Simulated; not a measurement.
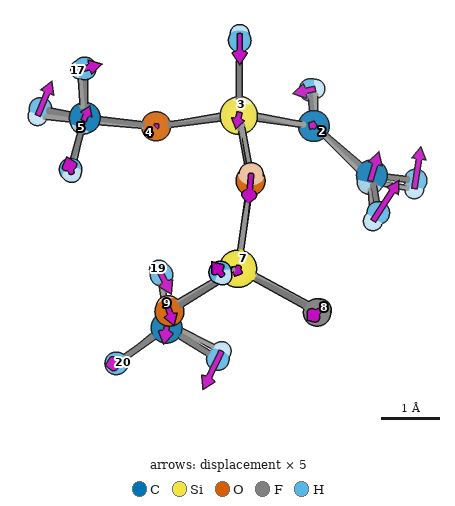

A relaxation of C4H11FO3Si2. The starting structure is drawn faded, the final one solid; purple arrows show the displacements, magnified 5 times. The two geometries are superimposed by the best rigid fit.

Style: ball-and-stick. Shown from a free direction.

The start comes from PBE-D4/def2-SVP.

Method: RKS PBE0-D4/def2-TZVP. Settings: force threshold 0.005 eV/Å; at most 150 steps.

> What did the optimiser do to the structure, and how much energy did it gain?

After 23 accepted moves (27 points after the start) the energy has fallen by 20.8 kJ/mol. Largest force component: 0.99 eV/Å at the start, 0.0026 eV/Å at the end. The line search rejected the trial steps at points 4, 8, 12, 22 of the run, counted from 0. The forces were under the threshold at step 16 (counted from 0), but the run went on from there. An H atom moves most after the best rigid fit: 0.17 Å. By element the largest moves are H 0.17 Å, O 0.15 Å, C 0.11 Å, F 0.09 Å, Si 0.07 Å. Among the contacts that change: F–Si 1.641 → 1.596 Å, O–Si 1.678 → 1.637 Å, O–Si 1.655 → 1.616 Å, C–H 1.115 → 1.096 Å. Bond angles that change, for instance: Si–O–Si 141.6° → 147.5°. The run took about 100 s of wall time on a shared GPU.

Hardware used: one NVIDIA H100 GPU, with 4 threads (processor not recorded). The GPU was shared with other jobs. The program was a development build.
